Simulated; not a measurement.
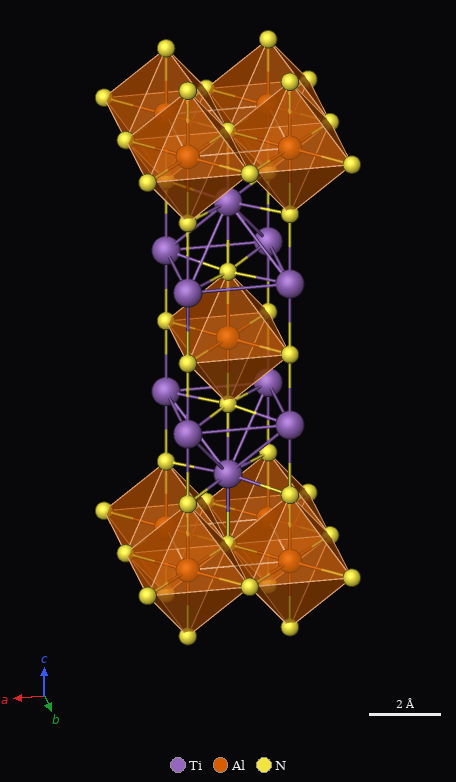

*The input geometry (polyhedral view of the cell 2 times as large as that of the calculation, set on its symmetry axes, seen at an oblique angle; polyhedra are completed across the faces of the cell).*

## Single-point calculation of Ti$_{2}$AlN$_{3}$

- system: Ti$_{2}$AlN$_{3}$ (I4/mmm, 6 atoms in the cell)
- method: DFT, PBE, plane waves, PAW

The structure was made by a generator, so it may or may not be a known phase.

Input
```yaml
crystal:
  lattice:
    - [-1.4725948081, 1.4725948081, 6.4100227314]
    - [1.4725948081, -1.4725948081, 6.4100227314]
    - [1.4725948081, 1.4725948081, -6.4100227314]
  atoms:
    - { symbol: Ti, position: [0.6707157157, 0.6707157157, 0.0] }
    - { symbol: Ti, position: [0.3292842843, 0.3292842843, 0.0] }
    - { symbol: Al, position: [0.0, 0.0, 0.0] }
    - { symbol: "N", position: [0.1598711203, 0.1598711203, 0.0] }
    - { symbol: "N", position: [0.8401288797, 0.8401288797, 0.0] }
    - { symbol: "N", position: [0.5, 0.5, 0.0] }
basis:
  ecutwfc: 420
kpoints:
  mp_grid: { grid: [18, 18, 18] }
hamiltonian:
  xc: pbe
scf:
  occupations: { method: gaussian, width: 0.1 }
  mixing: { algorithm: broyden, beta: 1.5, ndim: 1, preconditioner: none }
  max_iter: 60
output:
  forces: true
  eigenvalues: true
  stress: true
```

Command:
```bash
dft run input.yaml --threads 1 --pin off --max-ram 2560MiB --backend cpu --events-out ev --progress --plain --runs-dir out
```

Log
```
Error: invalid value for `scf.mixing.beta`: must be finite and in (0, 1]; got 1.5
```

Outcome

- outcome: refused by the program
- space group (tolerance 0.01 Å): I4/mmm (139)
- hardware: 1 thread of Intel Xeon @ 2.50GHz (Skylake/Cascade Lake), 189 GiB of memory available, shared host

The input was spoiled on purpose: mixing far too strong (`scf.mixing`). Undamped mixing lets the charge slosh. The program refused the input: “invalid value for `scf.mixing.beta`: must be finite and in (0, 1]; got 1.5”

Cost: the run behind this (6 atoms in its input) lasted 0.04 s of wall time on one thread of Intel Xeon at 2.5 GHz (Skylake/Cascade Lake). The machine was shared with other jobs. The program was a development build.
